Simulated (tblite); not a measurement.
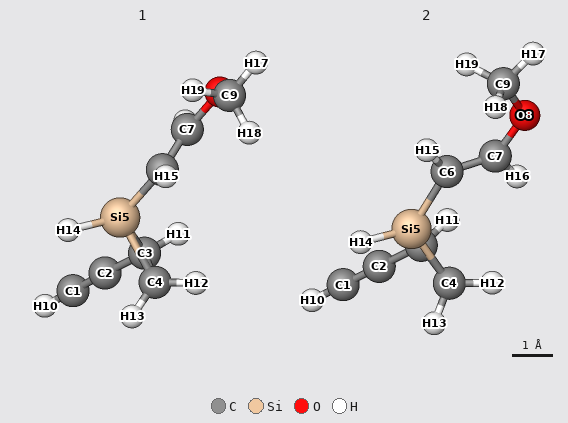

Two geometries of C₇H₁₀OSi, drawn at one scale. One is the start of a relaxation, the other its converged end. A ball-and-stick model, seen from a free direction.

Computed with GFN2-xTB geometry optimisation, gas phase in tblite. 

Q: Which of the two is the end point?

A: Structure 2 is the relaxed one. Over 194 geometry steps the energy falls by 0.458 eV. H16 moves most after the best rigid fit: 1.97 Å. Largest moves by element: H 1.97 Å, C 0.99 Å, O 0.85 Å, Si 0.45 Å. Some distances before and after: C3–Si5 1.844 → 1.909 Å, C3–C4 1.491 → 1.544 Å, Si5–C6 1.817 → 1.859 Å, Si5–H14 1.493 → 1.454 Å. Among the angles between lasting bonds that change: C4–Si5–H14 106.2° → 118.1°, C4–Si5–C6 111.0° → 120.3°, Si5–C4–H12 114.6° → 121.1°. Cost: 5 s on 1 thread of AMD EPYC, on a shared host.
